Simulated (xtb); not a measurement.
## Geometry relaxation of CH9B2GeN (part 4 of 4)

Continued. System: CH9B2GeN. Method: GFN2-xTB (xtb 6.7.1). The geometry comes from this level: GFN2-xTB.

Geometry of the input (Å):
```
B  -1.0372  1.8202  1.2867
Ge -1.2502  0.3632  -0.0831
N  0.2873  -0.6871  -0.2675
B  0.4124  -2.0017  0.1478
C  1.4006  0.0590  -0.8246
H  0.0080  2.1084  1.7168
H  -1.9686  2.4059  1.6716
H  -2.3571  -0.6319  0.1270
H  -1.4810  0.8723  -1.4983
H  1.4388  -2.5617  0.0358
H  -0.5274  -2.5317  0.6092
H  1.1404  0.4463  -1.8157
H  1.6542  0.9147  -0.1889
H  2.2797  -0.5758  -0.9169
```

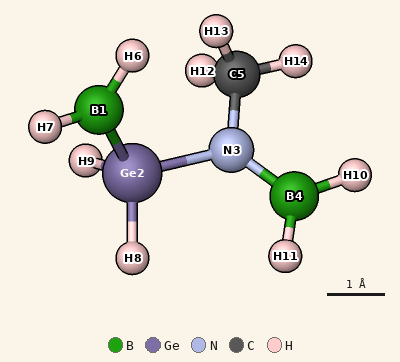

**Figure 1.** The geometry at step 7 of the log (ball-and-stick view, seen at a tilt; atoms are numbered from 1 in the order of the input).

**Trajectory as extended XYZ, continued**
```
14
Properties=species:S:1:pos:R:3 step=3 energy=-382.27941
B    -1.0371    1.8181    1.2882
Ge   -1.2500    0.3649   -0.0856
N     0.2872   -0.6863   -0.2699
B     0.4123   -1.9996    0.1512
C     1.4007    0.0578   -0.8282
H     0.0084    2.1066    1.7182
H    -1.9685    2.4015    1.6767
H    -2.3571   -0.6311    0.1236
H    -1.4820    0.8751   -1.4990
H     1.4385   -2.5600    0.0409
H    -0.5276   -2.5275    0.6159
H     1.1457    0.4338   -1.8253
H     1.6465    0.9214   -0.1996
H     2.2830   -0.5747   -0.9071
14
Properties=species:S:1:pos:R:3 step=4 energy=-382.27949
B    -1.0368    1.8177    1.2887
Ge   -1.2502    0.3653   -0.0858
N     0.2873   -0.6857   -0.2689
B     0.4123   -1.9981    0.1540
C     1.4004    0.0573   -0.8300
H     0.0089    2.1048    1.7187
H    -1.9685    2.3984    1.6804
H    -2.3579   -0.6299    0.1212
H    -1.4798    0.8759   -1.5000
H     1.4385   -2.5587    0.0448
H    -0.5280   -2.5255    0.6177
H     1.1471    0.4250   -1.8305
H     1.6423    0.9265   -0.2077
H     2.2846   -0.5732   -0.9024
14
Properties=species:S:1:pos:R:3 step=5 energy=-382.27959
B    -1.0366    1.8152    1.2908
Ge   -1.2502    0.3671   -0.0881
N     0.2874   -0.6846   -0.2685
B     0.4117   -1.9955    0.1582
C     1.3995    0.0558   -0.8348
H     0.0099    2.1013    1.7193
H    -1.9683    2.3910    1.6897
H    -2.3588   -0.6275    0.1148
H    -1.4755    0.8809   -1.5023
H     1.4388   -2.5557    0.0551
H    -0.5280   -2.5198    0.6263
H     1.1514    0.4020   -1.8445
H     1.6297    0.9393   -0.2278
H     2.2891   -0.5694   -0.8882
14
Properties=species:S:1:pos:R:3 step=6 energy=-382.27958
B    -1.0362    1.8107    1.2949
Ge   -1.2499    0.3699   -0.0917
N     0.2878   -0.6827   -0.2668
B     0.4128   -1.9904    0.1699
C     1.3980    0.0537   -0.8417
H     0.0114    2.0979    1.7203
H    -1.9679    2.3809    1.7019
H    -2.3602   -0.6243    0.1050
H    -1.4693    0.8882   -1.5052
H     1.4384   -2.5531    0.0652
H    -0.5284   -2.5134    0.6365
H     1.1569    0.3692   -1.8642
H     1.6115    0.9570   -0.2565
H     2.2951   -0.5637   -0.8676
14
Properties=species:S:1:pos:R:3 step=7 energy=-382.27970
B    -1.0365    1.8118    1.2948
Ge   -1.2494    0.3693   -0.0900
N     0.2876   -0.6836   -0.2674
B     0.4126   -1.9924    0.1660
C     1.3982    0.0541   -0.8398
H     0.0108    2.1002    1.7200
H    -1.9682    2.3847    1.6979
H    -2.3603   -0.6247    0.1059
H    -1.4705    0.8853   -1.5038
H     1.4388   -2.5542    0.0616
H    -0.5275   -2.5156    0.6348
H     1.1545    0.3801   -1.8568
H     1.6174    0.9498   -0.2477
H     2.2925   -0.5648   -0.8755
14
Properties=species:S:1:pos:R:3 step=8 energy=-382.27971
B    -1.0367    1.8109    1.2957
Ge   -1.2493    0.3698   -0.0907
N     0.2875   -0.6835   -0.2677
B     0.4127   -1.9918    0.1673
C     1.3979    0.0535   -0.8415
H     0.0109    2.0997    1.7200
H    -1.9684    2.3824    1.7007
H    -2.3611   -0.6235    0.1035
H    -1.4686    0.8872   -1.5041
H     1.4391   -2.5533    0.0642
H    -0.5270   -2.5139    0.6386
H     1.1558    0.3733   -1.8610
H     1.6135    0.9531   -0.2535
H     2.2937   -0.5639   -0.8716
14
Properties=species:S:1:pos:R:3 step=9 energy=-382.27971
B    -1.0368    1.8104    1.2962
Ge   -1.2492    0.3703   -0.0912
N     0.2875   -0.6835   -0.2675
B     0.4129   -1.9913    0.1688
C     1.3976    0.0531   -0.8424
H     0.0109    2.0997    1.7200
H    -1.9686    2.3810    1.7022
H    -2.3612   -0.6231    0.1019
H    -1.4675    0.8889   -1.5043
H     1.4392   -2.5529    0.0655
H    -0.5266   -2.5132    0.6405
H     1.1561    0.3696   -1.8631
H     1.6116    0.9546   -0.2569
H     2.2940   -0.5635   -0.8698
14
Properties=species:S:1:pos:R:3 step=10 energy=-382.27972
B    -1.0369    1.8101    1.2966
Ge   -1.2491    0.3705   -0.0913
N     0.2875   -0.6834   -0.2675
B     0.4130   -1.9910    0.1696
C     1.3975    0.0529   -0.8430
H     0.0108    2.0999    1.7201
H    -1.9688    2.3802    1.7031
H    -2.3615   -0.6228    0.1008
H    -1.4666    0.8894   -1.5043
H     1.4393   -2.5526    0.0663
H    -0.5265   -2.5127    0.6417
H     1.1561    0.3680   -1.8641
H     1.6110    0.9550   -0.2585
H     2.2941   -0.5635   -0.8695
```

**Results in brief**

```csv
quantity,value
outcome,converged
electrons treated,28
total energy,−14.048520 hartree
dispersion energy,−0.008509 hartree
basis functions,35
HOMO,−10.25 eV
LUMO,−8.44 eV
zero-point energy,0.098057 hartree
dipole moment,2.85 D
"wavenumbers, lowest and highest",50 and 3013 cm⁻¹
hardware,"1 thread of Intel Xeon (Sapphire Rapids), 16 GiB of memory available, shared host"
peak memory,0.068 GiB
```

The xtb run behind this (14 atoms in its input) took 0.48 s (wall time) on one thread of Intel Xeon Platinum 8488C (Sapphire Rapids). Command: `xtb struc.xyz --ohess vtight -c 0 --uhf 0 | tee run.log`. The machine was shared, so the time is rough.
